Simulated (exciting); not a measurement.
# Core excitons at the O K edge of Al2O3 (Corundum)

How far do the exchange and direct terms reshape the O K edge of Al2O3 (Corundum)?

Main program and level: exciting sodium; X-ray absorption, core-level Bethe-Salpeter equation, exchange and statically screened direct term, Tamm-Dancoff, all-electron LAPW+lo PBE.

## Step 1: The starting structure

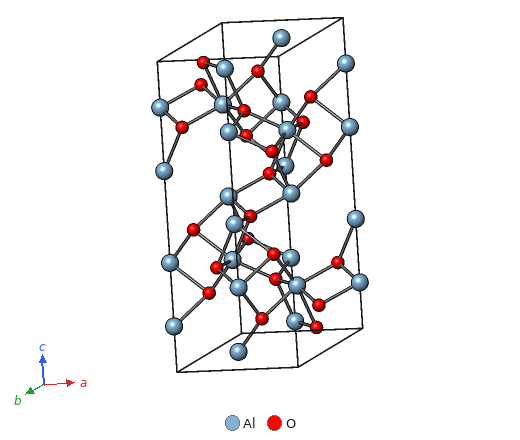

The starting structure, seen from a free direction (aluminium light blue, oxygen red). This picture shows the conventional cell, with its axes. Some periodic images of atoms are drawn too.

As a file:

```cif
data_structure
_symmetry_space_group_name_H-M 'P 1'
_symmetry_Int_Tables_number 1
_cell_length_a 5.1302
_cell_length_b 5.1302
_cell_length_c 5.1302
_cell_angle_alpha 55.287
_cell_angle_beta 55.287
_cell_angle_gamma 55.287
_cell_volume 85.02
loop_
_atom_site_label
_atom_site_type_symbol
_atom_site_fract_x
_atom_site_fract_y
_atom_site_fract_z
_atom_site_occupancy
Al1 Al 0.85216 0.85216 0.85216 1
Al2 Al 0.64784 0.64784 0.64784 1
Al3 Al 0.14784 0.14784 0.14784 1
Al4 Al 0.35216 0.35216 0.35216 1
O5 O 0.05668 0.75000 0.44332 1
O6 O 0.75000 0.44332 0.05668 1
O7 O 0.44332 0.05668 0.75000 1
O8 O 0.94332 0.25000 0.55668 1
O9 O 0.25000 0.55668 0.94332 1
O10 O 0.55668 0.94332 0.25000 1
```

Differences between curves are given as r.m.s. difference over r.m.s. height.

## Step 2: Ground state

The species files are the program's own, with muffin-tin radii set in the input.

input.xml

```
<input>
  <title>Al2O3</title>
  <structure speciespath="." autormt="false" epslat="1.0e-5">
    <crystal>
      <basevect>4.4980206073 2.5969334084 8.1860416070</basevect>
      <basevect>-4.4980206073 2.5969334084 8.1860416070</basevect>
      <basevect>0.0000000000 -5.1938668170 8.1860416070</basevect>
    </crystal>
    <species speciesfile="Al.xml" rmt="1.970">
      <atom coord="0.8521600000 0.8521600000 0.8521600000"/>
      <atom coord="0.6478400000 0.6478400000 0.6478400000"/>
      <atom coord="0.1478400000 0.1478400000 0.1478400000"/>
      <atom coord="0.3521600000 0.3521600000 0.3521600000"/>
    </species>
    <species speciesfile="O.xml" rmt="1.429">
      <atom coord="0.0566800000 0.7500000000 0.4433200000"/>
      <atom coord="0.7500000000 0.4433200000 0.0566800000"/>
      <atom coord="0.4433200000 0.0566800000 0.7500000000"/>
      <atom coord="0.9433200000 0.2500000000 0.5566800000"/>
      <atom coord="0.2500000000 0.5566800000 0.9433200000"/>
      <atom coord="0.5566800000 0.9433200000 0.2500000000"/>
    </species>
  </structure>
  <groundstate do="fromscratch" xctype="GGA_PBE" ngridk="3 3 3" rgkmax="6.5" gmaxvr="14" nempty="8" swidth="0.001" maxscl="100" epsengy="1e-5"/>
</input>
```

Launch:

```console
$ OMP_NUM_THREADS=1 mpirun -n 4 exciting
```

What it wrote:

```text
EXCITING SODIUM started
********************************************************************************
* Ground-state run starting from atomic densities                              *
********************************************************************************
+ Starting initialization                                                      +
 Lattice vectors (cartesian) :
      4.4980206073      2.5969334084      8.1860416070
     -4.4980206073      2.5969334084      8.1860416070
      0.0000000000     -5.1938668170      8.1860416070
 Reciprocal lattice vectors (cartesian) :
      0.6984389197      0.4032438983      0.2558495550
     -0.6984389197      0.4032438983      0.2558495550
      0.0000000000     -0.8064877966      0.2558495550
 Unit cell volume                           :     573.7298584081
 Brillouin zone volume                      :       0.4323467043
 Species :    1 (Al)
     parameters loaded from                 :    Al.xml
     name                                   :    aluminium
     nuclear charge                         :     -13.00000000
     electronic charge                      :      13.00000000
     atomic mass                            :   49184.33493000
     muffin-tin radius                      :       1.97000000
     # of radial points in muffin-tin       :     300
     atomic positions (lattice) :
       1 :   0.00000000  0.00000000  0.00000000
       2 :   0.79568000  0.79568000  0.79568000
       3 :   0.29568000  0.29568000  0.29568000
       4 :   0.50000000  0.50000000  0.50000000
 Species :    2 (O)
     parameters loaded from                 :    O.xml
     name                                   :    oxygen
     nuclear charge                         :      -8.00000000
     electronic charge                      :       8.00000000
     atomic mass                            :   29165.12203000
     muffin-tin radius                      :       1.42900000
     # of radial points in muffin-tin       :     250
     atomic positions (lattice) :
       1 :   0.20452000  0.89784000  0.59116000
       2 :   0.89784000  0.59116000  0.20452000
       3 :   0.59116000  0.20452000  0.89784000
       4 :   0.09116000  0.39784000  0.70452000
       5 :   0.39784000  0.70452000  0.09116000
       6 :   0.70452000  0.09116000  0.39784000
 Total number of atoms per unit cell        :      10
 Spin treatment                             :    spin-unpolarised
 Number of Bravais lattice symmetries       :      12
 Number of crystal symmetries               :      12
 k-point grid                               :       3    3    3
 Total number of k-points                   :       6
 k-point set is reduced with crystal symmetries
 R^MT_min * |G+k|_max (rgkmax)              :       6.50000000
 Species with R^MT_min                      :       2 (O)
 Maximum |G+k| for APW functions            :       4.54863541
 Maximum |G| for potential and density      :      14.00000000
 G-vector grid sizes                        :      45    45    45
 Total number of G-vectors                  :   26569
 Maximum angular momentum used for
     APW functions                          :       8
     computing H and O matrix elements      :       8
     potential and density                  :       8
     inner part of muffin-tin               :       2
 Total nuclear charge                       :    -100.00000000
 Total electronic charge                    :     100.00000000
 Total core charge                          :      28.00000000
 Total valence charge                       :      72.00000000
 Number of empty states                     :       8
 Total number of valence states             :      45
 Maximum Hamiltonian size                   :     981
 Maximum number of plane-waves              :     929
 Total number of local-orbitals             :      52
 Exchange-correlation type                  :      20
     Perdew-Burke-Ernzerhof, Phys. Rev. Lett. 77, 3865 (1996)
     Generalised gradient approximation (GGA)
 Smearing scheme                            :    Gaussian
 Smearing width                             :       0.00100000
 Using multisecant Broyden potential mixing
+ Ending initialization                                                        +
********************************************************************************
* Groundstate module started                                                   *
********************************************************************************
 Output level for this task is set to normal
+ Self-consistent loop started                                                 +
 Density and potential initialised from atomic data
+ SCF iteration number :    1                                                  +
 Total energy                               :     -1435.23877827
 _______________________________________________________________
 Fermi energy                               :         0.26480839
 Kinetic energy                             :      1422.78130624
 Coulomb energy                             :     -2729.92035643
 Exchange energy                            :      -124.40343556
 Correlation energy                         :        -3.69629252
 DOS at Fermi energy (states/Ha/cell)       :         0.00000000
 Electron charges :
     core                                   :        28.00000000
     core leakage                           :         0.00669237
     valence                                :        72.00000000
     interstitial                           :        13.88624191
     charge in muffin-tin spheres :
                  atom     1    Al          :        10.79005990
                  atom     2    Al          :        10.79005990
                  atom     3    Al          :        10.79005990
                  atom     4    Al          :        10.79005990
                  atom     5     O          :         7.15891975
                  atom     6     O          :         7.15891975
                  atom     7     O          :         7.15891975
                  atom     8     O          :         7.15891975
                  atom     9     O          :         7.15891975
                  atom    10     O          :         7.15891975
     total charge in muffin-tins            :        86.11375809
     total charge                           :       100.00000000
 Estimated fundamental gap                  :         0.28928717
        valence-band maximum at    1      0.0000  0.0000  0.0000
     conduction-band minimum at    1      0.0000  0.0000  0.0000
[... further iterations ...]
| Convergence targets achieved. Performing final SCF iteration                 +
 Total energy                               :     -1423.49346367
 _______________________________________________________________
 Fermi energy                               :         0.33606903
 Kinetic energy                             :      1424.60949797
 Coulomb energy                             :     -2721.54882066
 Exchange energy                            :      -122.82164890
 Correlation energy                         :        -3.73249209
 DOS at Fermi energy (states/Ha/cell)       :         0.00000000
 Electron charges :
     core                                   :        28.00000000
     core leakage                           :         0.00632932
     valence                                :        72.00000000
     interstitial                           :        15.59342935
     charge in muffin-tin spheres :
                  atom     1    Al          :        10.99726335
                  atom     2    Al          :        10.99726335
                  atom     3    Al          :        10.99726335
                  atom     4    Al          :        10.99726335
                  atom     5     O          :         6.73625287
                  atom     6     O          :         6.73625287
                  atom     7     O          :         6.73625287
                  atom     8     O          :         6.73625287
                  atom     9     O          :         6.73625287
                  atom    10     O          :         6.73625287
     total charge in muffin-tins            :        84.40657065
     total charge                           :       100.00000000
 Estimated fundamental gap                  :         0.22943317
        valence-band maximum at    1      0.0000  0.0000  0.0000
     conduction-band minimum at    1      0.0000  0.0000  0.0000
+ Self-consistent loop stopped                                                 +
 STATE.OUT is written
********************************************************************************
* Groundstate module stopped                                                   *
********************************************************************************
 Total time spent (seconds)                 :        95.19
| EXCITING SODIUM stopped                                                      =
```

Run time: 96 s. Hardware: 4 MPI ranks of Arm Neoverse V1, shared host.

The mesh shows a gap of 6.24 eV. Core levels (Dirac, from the valence top):

| atom | level | energy (eV) |
| --- | --- | --- |
| Al | 1s1/2 | -1503.3 |
| Al | 2s1/2 | -100.4 |
| O | 1s1/2 | -503.4 |

## Step 3: A richer basis for the empty states

Each species file gets more local orbitals, built from u and its energy derivative at 0.15 Ha and u at 0.9 Ha.

input.xml is that of step 2.

SPECIES.xml, added lines

```
<lo l="L">  <!-- L = 0, 1, 2 -->
  <wf matchingOrder="0" trialEnergy="0.1500" searchE="false"/>
  <wf matchingOrder="1" trialEnergy="0.1500" searchE="false"/>
  <wf matchingOrder="0" trialEnergy="0.9000" searchE="false"/>
</lo>
```

Launch:

```console
$ OMP_NUM_THREADS=1 mpirun -n 4 exciting
```

What it wrote:

```text
EXCITING SODIUM started
********************************************************************************
* Ground-state run starting from atomic densities                              *
********************************************************************************
+ Starting initialization                                                      +
[... lattice and species ...]
 Spin treatment                             :    spin-unpolarised
 Number of Bravais lattice symmetries       :      12
[...]
valence-band maximum at    1      0.0000  0.0000  0.0000
     conduction-band minimum at    1      0.0000  0.0000  0.0000
+ Self-consistent loop stopped                                                 +
 STATE.OUT is written
********************************************************************************
* Groundstate module stopped                                                   *
********************************************************************************
 Total time spent (seconds)                 :        98.80
| EXCITING SODIUM stopped                                                      =
[key lines of the parts left out:]
Total energy                               :     -1423.49676864
Fermi energy                               :         0.33683316
```

Run time: 1.7 min. Hardware: 4 MPI ranks.

Against the first ground state the total energy moves by -9 meV an atom and the gap by -0.01 eV.

(Continued in part 2 of 3.)

[Banner, clock and machine lines of the logs are left out without a mark of their own.]

[Logs are printed without paths, hosts, clocks, repeated set-up lines and the standing remarks that a program may print on its own settings, such as how far it seeks lower states.]

[Hosts, paths, dates, database ids (printed as entryN), source tags and the programs' standing remarks are cut or masked in the printed files.]
